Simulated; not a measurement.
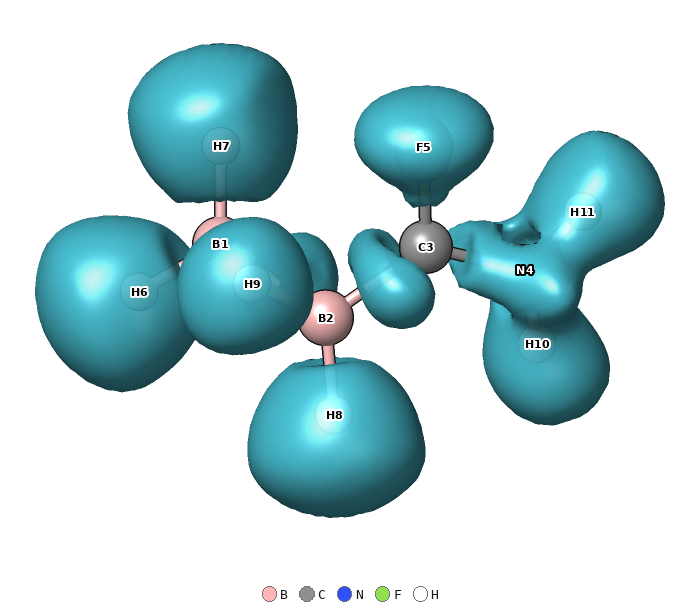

Figure. CH₆B₂FN. Isosurface of the ELF at 0.75 (cyan), seen across its widest extent. Core shells and regions of very low density are left out.

Computed with RKS r2SCAN-D4/def2-SVP.

```yaml
atoms:
  - { symbol: B, position_ang: [-1.5607, 1.1820, 0.1406] }
  - { symbol: B, position_ang: [-0.7874, -0.1701, 0.7134] }
  - { symbol: C, position_ang: [0.6620, -0.1736, 0.2682] }
  - { symbol: N, position_ang: [1.3157, -1.1986, -0.2759] }
  - { symbol: F, position_ang: [1.4170, 0.9135, 0.2761] }
  - { symbol: H, position_ang: [-2.7674, 1.2266, 0.2122] }
  - { symbol: H, position_ang: [-0.9486, 2.1418, -0.2696] }
  - { symbol: H, position_ang: [-1.3375, -1.1997, 1.0246] }
  - { symbol: H, position_ang: [-1.0055, 0.8530, 1.4713] }
  - { symbol: H, position_ang: [0.8443, -2.0922, -0.3548] }
  - { symbol: H, position_ang: [2.2059, -1.0600, -0.7445] }
```

**Describe the localisation domains.**

At this value the surface marks out one region between bonded B–C atoms (shared pairs), four regions around hydrogen nuclei, one region on F in which the atom's valence shell and bonds are merged and one joined region spread over several atoms (H, N), in which their bonds and any lone pairs are merged.

Values along some short contacts:
C–F (1.32 Å): the ELF peaks at about 0.85 between the atoms: a polar covalent bond. C–N (1.33 Å): the ELF peaks at about 0.90 between the atoms (a covalent bond).

The r2SCAN-D4/def2-SVP relaxation behind this (11 atoms in its input) needed 12 s of wall time on 2 threads of AMD EPYC 9R45 (Zen 5), with a peak memory of 0.19 GiB. The command was `dft run input.yaml --threads 2 --pin off --max-ram 3072MiB --backend cpu --events-out ev --progress --plain --runs-dir out`. The host was shared, and the program was a development build.
